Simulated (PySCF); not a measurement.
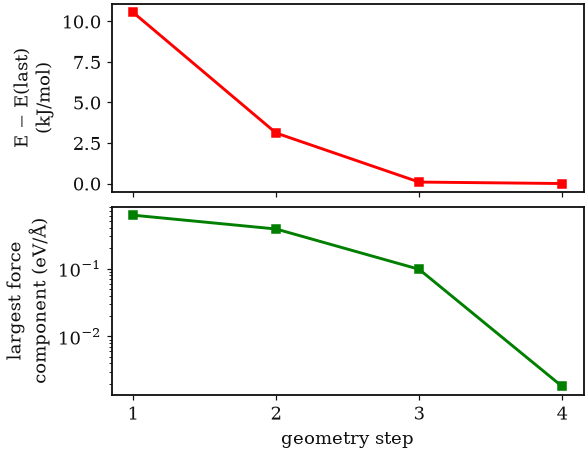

History of a geometry optimisation. The start has point group C2v, which is kept. A held symmetry can leave a saddle point.

CfH$_{2}$ molecule (charge +1), multiplicity 6; UKS-based PBE0, Cf Stuttgart RSC 1997 with ECP60, H def2-TZVP; non-relativistic Hamiltonian with scalar-relativistic core potentials; density fitting in PySCF.

**How did it end, and what did it gain?**

The optimisation met its thresholds at geometry 4, counting the start as the first. The energy fell by about 10.5 kJ/mol from the first step to the last. The largest force component goes from about 0.61 eV/Å at the start to 1.8 × 10⁻³ eV/Å at the end.

Time and hardware: the PySCF run behind this (3 atoms in its input) took 11 s of wall time on 4 threads (processor not recorded).
